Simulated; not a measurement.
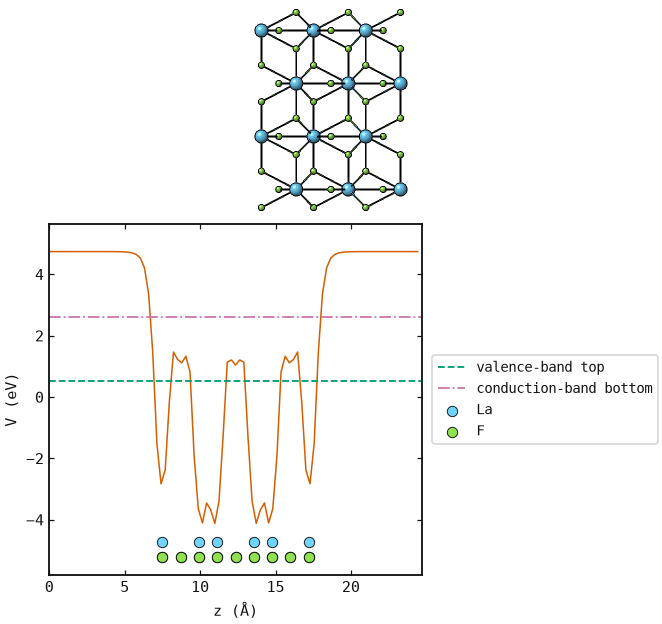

Plane-averaged electrostatic potential energy of an electron across the slab; circles at the bottom mark the heights of the atoms. The structure is drawn too.

Structure: a (100) slab cut from LaF₃ (P6_3/mmc), unrelaxed, ended by LaF₂ planes, 24 atoms in the cell.

Method: DFT PBE, scalar-relativistic, plane waves, PAW, no spin polarisation, 6×4×1 k mesh, 420 eV cutoff.

> What are the ionisation potential and the electron affinity of the slab?

From the vacuum level at the right face the ionisation potential is 4.22 eV and the electron affinity 2.12 eV; the left face gives the same. The slab's gap, their difference before rounding, is 2.10 eV. The two vacuum levels agree, so the slab has no net dipole along its normal.

> How thick are slab and vacuum?

The outermost atoms are 9.7 Å apart, which leaves 15.0 Å of vacuum in a cell 24.7 Å high.

The atoms aren't at rest in this cell (largest force 3.8 eV/Å), so the relaxed material can differ.

Timing: the PBE single point behind this (24 atoms in its input) took 42 s (wall time) on 4 threads of Arm Neoverse V2, with a peak memory of 2.3 GiB. The host was shared, and the program was a development build.
